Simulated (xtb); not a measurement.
**Geometry relaxation, with input and output: C$_{8}$H$_{5}$MoO$_{3}$ (charge −1) (part 1 of 4)**

- system: C$_{8}$H$_{5}$MoO$_{3}$, charge −1
- method: GFN2-xTB (xtb 6.7.1)

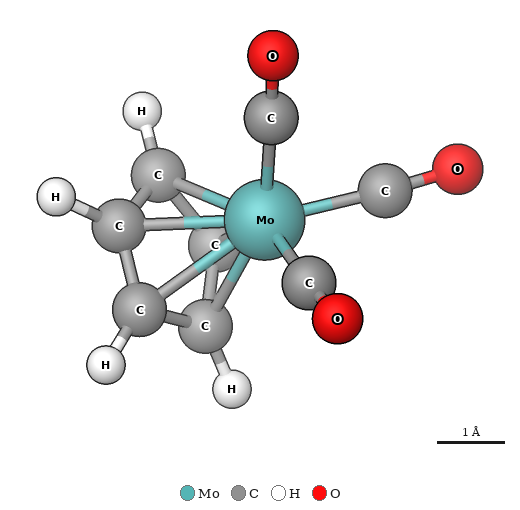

*The starting structure (ball-and-stick view, seen at a tilt). Sticks mark near contacts.*

Bond lengths as drawn: C–C 1.32 to 1.53 Å, C–H 1.06 to 1.23 Å, C–Mo 1.89 to 2.34 Å and C–O 1.07 to 1.18 Å.

Input (struc.xyz)
```
17
[MoCp(CO)3]-
Mo    -0.040480     0.087280    -0.602090
C     -1.203350    -0.164550     1.330320
C     -0.472810     1.108680     1.388480
C      1.010800     0.747200     1.278920
C      0.919190    -0.592120     1.325140
C     -0.222870    -1.258490     1.308960
H     -2.277310    -0.194850     1.535410
H     -0.814280     2.104080     1.469020
H      1.816840     1.471570     1.486480
H      1.931420    -1.274700     1.475470
H     -0.515780    -2.297780     1.571270
C      1.433920     0.094120    -1.812840
O      2.344020     0.097240    -2.512840
C     -0.689120     1.290820    -1.902500
O     -1.069020     2.168160    -2.595880
C     -0.781710    -1.297150    -1.867350
O     -1.253600    -1.973530    -2.551150
```

File xcontrol
```
$chrg -1
$spin 0
$opt
   engine=lbfgs
$end
```

Run on 1 thread of Intel Xeon @ 2.70GHz, 189 GiB of memory available, shared host.

Run as:
```bash
xtb struc.xyz --gfn 2 -I xcontrol -o tight -P 1 > xtb.out
```

Log
```
* xtb version 6.7.1
   ID    Z sym.   atoms
    1   42 Mo     1
    2    6 C      2-6, 12, 14, 16
    3    1 H      7-11
    4    8 O      13, 15, 17

           -------------------------------------------------
          |                Calculation Setup                |
           -------------------------------------------------

          program call               : xtb struc.xyz --gfn 2 -I xcontrol -o tight -P 1
          coordinate file            : struc.xyz
          omp threads                :                     1

           -------------------------------------------------
          |                 G F N 2 - x T B                 |
           -------------------------------------------------

      * Hamiltonian:
        H0-scaling (s, p, d)           1.850000    2.230000    2.230000
        zeta-weighting                 0.500000
      * Dispersion:
        s8                             2.700000
        a1                             0.520000
        a2                             5.000000
        s9                             5.000000
      * Repulsion:
        kExp                           1.500000    1.000000
        rExp                           1.000000
      * Coulomb:
        alpha                          2.000000
        third order                    shell-resolved
        anisotropic                    true
        a3                             3.000000
        a5                             4.000000
        cn-shift                       1.200000
        cn-exp                         4.000000
        max-rad                        5.000000

          ...................................................
          :                      SETUP                      :
          :.................................................:
          :  # basis functions                  59          :
          :  # atomic orbitals                  58          :
          :  # shells                           30          :
          :  # electrons                        62          :
          :  max. iterations                   250          :
          :  Hamiltonian                  GFN2-xTB          :
          :  restarted?                      false          :
          :  GBSA solvation                  false          :
          :  PC potential                    false          :
          :  electronic temp.          300.0000000     K    :
          :  accuracy                    1.0000000          :
          :  -> integral cutoff          0.2500000E+02      :
          :  -> integral neglect         0.1000000E-07      :
          :  -> SCF convergence          0.1000000E-05 Eh   :
          :  -> wf. convergence          0.1000000E-03 e    :
          :  Broyden damping             0.4000000          :
          :  net charge                         -1          :
          :  unpaired electrons                  0          :
          ...................................................

 iter      E             dE          RMSdq      gap      omega  full diag
   1    -33.3093407 -0.333093E+02  0.173E+01    5.08       0.0  T
   2    -32.6798380  0.629503E+00  0.162E+01    1.48       1.0  T
   3    -34.6133519 -0.193351E+01  0.479E+00    2.37       1.0  T
   4    -34.6816882 -0.683363E-01  0.281E+00    3.00       1.0  T
   5    -34.6828727 -0.118447E-02  0.217E+00    3.09       1.0  T
   6    -34.6863815 -0.350883E-02  0.104E+00    3.17       1.0  T
   7    -34.6866111 -0.229554E-03  0.639E-01    3.16       1.0  T
   8    -34.6880215 -0.141038E-02  0.268E-01    3.13       1.0  T
   9    -34.6881070 -0.855205E-04  0.190E-01    3.14       1.0  T
  10    -34.6881085 -0.155250E-05  0.143E-01    3.16       1.0  T
  11    -34.6881878 -0.792982E-04  0.712E-02    3.17       1.0  T
  12    -34.6882156 -0.277665E-04  0.203E-02    3.18       1.2  T
  13    -34.6882169 -0.129475E-05  0.102E-02    3.18       2.4  T
  14    -34.6882172 -0.323680E-06  0.334E-03    3.18       7.3  T
  15    -34.6882173 -0.511914E-07  0.212E-03    3.18      11.5  T
  16    -34.6882173 -0.165491E-07  0.632E-04    3.18      38.4  T
  17    -34.6882173 -0.288473E-08  0.414E-04    3.18      58.5  T

   *** convergence criteria satisfied after 17 iterations ***

         #    Occupation            Energy/Eh            Energy/eV
      -------------------------------------------------------------
         1        2.0000           -0.6241592             -16.9842
       ...           ...                  ...                  ...
        25        2.0000           -0.2885928              -7.8530
        26        2.0000           -0.2761513              -7.5145
        27        2.0000           -0.2396984              -6.5225
        28        2.0000           -0.2358862              -6.4188
        29        2.0000           -0.1897850              -5.1643
        30        2.0000           -0.1836126              -4.9964
        31        2.0000           -0.1771223              -4.8197 (HOMO)
        32                         -0.0603196              -1.6414 (LUMO)
        33                         -0.0579578              -1.5771
        34                         -0.0569619              -1.5500
        35                         -0.0475783              -1.2947
        36                         -0.0398561              -1.0845
       ...                                ...                  ...
        58                          1.6504897              44.9121
      -------------------------------------------------------------
                  HL-Gap            0.1168027 Eh            3.1784 eV
             Fermi-level           -0.1187210 Eh           -3.2306 eV

 SCC (total)                   0 d,  0 h,  0 min,  0.036 sec
 SCC setup                      ...        0 min,  0.000 sec (  0.430%)
 Dispersion                     ...        0 min,  0.000 sec (  0.473%)
 classical contributions        ...        0 min,  0.000 sec (  0.098%)
 integral evaluation            ...        0 min,  0.005 sec ( 12.985%)
 iterations                     ...        0 min,  0.020 sec ( 54.388%)
 molecular gradient             ...        0 min,  0.011 sec ( 31.009%)
 printout                       ...        0 min,  0.000 sec (  0.562%)

         :::::::::::::::::::::::::::::::::::::::::::::::::::::
         ::                     SUMMARY                     ::
         :::::::::::::::::::::::::::::::::::::::::::::::::::::
         :: total energy             -34.181501178098 Eh    ::
         :: gradient norm              0.426564637770 Eh/a0 ::
         :: HOMO-LUMO gap              3.178363849344 eV    ::
         ::.................................................::
         :: SCC energy               -34.688092447440 Eh    ::
         :: -> isotropic ES            0.085666029319 Eh    ::
         :: -> anisotropic ES          0.016782603591 Eh    ::
         :: -> anisotropic XC          0.018257886429 Eh    ::
         :: -> dispersion             -0.019673680598 Eh    ::
         :: repulsion energy           0.506591269343 Eh    ::
         :: add. restraining           0.000000000000 Eh    ::
         :: total charge              -1.000000000000 e     ::
         :::::::::::::::::::::::::::::::::::::::::::::::::::::

      -----------------------------------------------------------
     |                       L-ANC optimizer                     |
      -----------------------------------------------------------
          low memory version by Sebastian Ehlert

          ...................................................
          :                      SETUP                      :
          :.................................................:
          :   energy convergence        0.1000000E-05 Eh    :
          :   grad. convergence         0.8000000E-03 Eh/a0 :
          :   optimization log               true           :
          :   writing optlog all                1     steps :
          :   Hessian reset                    20     steps :
          :   maximium step len.        1.0000000     a0    :
          :   LBFGS images                     20           :
          ...................................................
 * calculating model hessian...
Using Lindh-Hessian (1995)
 Shifting diagonal of input Hessian by    1.0000000000000000E-002
 Lowest  eigenvalues of input Hessian
    0.000000    0.000000    0.000000    0.000000    0.000000    0.000000
    0.010605    0.011324    0.011759    0.012449    0.013168    0.014152
    0.019915    0.021883    0.025594    0.027993    0.029885    0.036857
 Highest eigenvalues
    1.552743    1.628931    2.080961    2.186429    2.328019    2.658141

........................................................................
.............................. CYCLE    1 ..............................
........................................................................

 iter      E             dE          RMSdq      gap      omega  full diag
   1    -34.6533896 -0.346534E+02  0.199E+00    2.62       0.0  T
   2    -34.6469153  0.647432E-02  0.247E+00    3.12       1.0  T
   3    -34.6947110 -0.477957E-01  0.609E-01    3.18       1.0  T
   4    -34.6957403 -0.102932E-02  0.296E-01    3.13       1.0  T
   5    -34.6958239 -0.836321E-04  0.169E-01    3.11       1.0  T
   6    -34.6958255 -0.160506E-05  0.931E-02    3.12       1.0  T
   7    -34.6958420 -0.165015E-04  0.351E-02    3.11       1.0  T
   8    -34.6958450 -0.301215E-05  0.172E-02    3.11       1.4  T
   9    -34.6958469 -0.190141E-05  0.920E-03    3.11       2.6  T
  10    -34.6958467  0.244051E-06  0.965E-03    3.11       2.5  T
  11    -34.6958470 -0.302316E-06  0.585E-03    3.11       4.1  T
  12    -34.6958471 -0.144380E-06  0.403E-03    3.11       6.0  T
  13    -34.6958473 -0.126136E-06  0.652E-04    3.11      37.2  T
  14    -34.6958473 -0.195674E-08  0.542E-04    3.11      44.7  T
     SCC iter.                  ...        0 min,  0.016 sec
     gradient                   ...        0 min,  0.011 sec
 * total energy  :   -34.2390500 Eh     change       -0.5754880E-01 Eh
   gradient norm :     0.1318112 Eh/a0  converged?    E=F G=F D=F
   step length   :     0.2921049 a0

........................................................................
.............................. CYCLE    2 ..............................
........................................................................

 iter      E             dE          RMSdq      gap      omega  full diag
   1    -34.6932678 -0.346933E+02  0.132E+00    2.88       0.0  T
   2    -34.6917118  0.155596E-02  0.143E+00    3.13       1.0  T
   3    -34.6979894 -0.627756E-02  0.407E-01    3.03       1.0  T
   4    -34.6980270 -0.376650E-04  0.302E-01    3.05       1.0  T
   5    -34.6980967 -0.696540E-04  0.150E-01    3.05       1.0  T
   6    -34.6981207 -0.240177E-04  0.301E-02    3.05       1.0  T
   7    -34.6981220 -0.126719E-05  0.103E-02    3.05       2.3  T
   8    -34.6981220 -0.822332E-07  0.745E-03    3.05       3.3  T
   9    -34.6981221 -0.478440E-07  0.419E-03    3.05       5.8  T
  10    -34.6981221 -0.324249E-07  0.210E-03    3.05      11.6  T
  11    -34.6981221 -0.348051E-08  0.101E-03    3.05      23.9  T
  12    -34.6981221 -0.831328E-09  0.833E-04    3.05      29.1  T
  13    -34.6981221 -0.614251E-08  0.334E-04    3.05      72.6  T
     SCC iter.                  ...        0 min,  0.015 sec
     gradient                   ...        0 min,  0.010 sec
 * total energy  :   -34.2466349 Eh     change       -0.7584902E-02 Eh
   gradient norm :     0.0979013 Eh/a0  converged?    E=F G=F D=F
   step length   :     0.5153826 a0

........................................................................
.............................. CYCLE    3 ..............................
........................................................................

 iter      E             dE          RMSdq      gap      omega  full diag
   1    -34.6908165 -0.346908E+02  0.132E+00    2.39       0.0  T
   2    -34.6906448  0.171708E-03  0.983E-01    2.50       1.0  T
   3    -34.6921274 -0.148261E-02  0.698E-01    2.40       1.0  T
   4    -34.6933472 -0.121982E-02  0.303E-01    2.45       1.0  T
   5    -34.6935007 -0.153550E-03  0.125E-01    2.44       1.0  T
   6    -34.6935696 -0.688834E-04  0.281E-02    2.45       1.0  T
   7    -34.6935723 -0.268094E-05  0.151E-02    2.45       1.6  T
   8    -34.6935725 -0.164710E-06  0.911E-03    2.45       2.7  T
   9    -34.6935726 -0.126574E-06  0.305E-03    2.45       7.9  T
  10    -34.6935726 -0.189171E-07  0.153E-03    2.45      15.9  T
  11    -34.6935726 -0.262393E-08  0.101E-03    2.45      24.0  T
  12    -34.6935726 -0.793631E-08  0.594E-04    2.45      40.8  T
  13    -34.6935726 -0.152024E-08  0.319E-04    2.45      76.0  T
     SCC iter.                  ...        0 min,  0.015 sec
     gradient                   ...        0 min,  0.011 sec
 * total energy  :   -34.2236448 Eh     change        0.2299013E-01 Eh
   gradient norm :     0.2038636 Eh/a0  converged?    E=F G=F D=F
   step length   :     1.0334881 a0

........................................................................
.............................. CYCLE    4 ..............................
........................................................................
```

Timing: the xtb run behind this (17 atoms in its input) took 0.49 s of wall time on one thread of Intel Xeon at 2.7 GHz. The machine was shared with other jobs, which can slow a run.
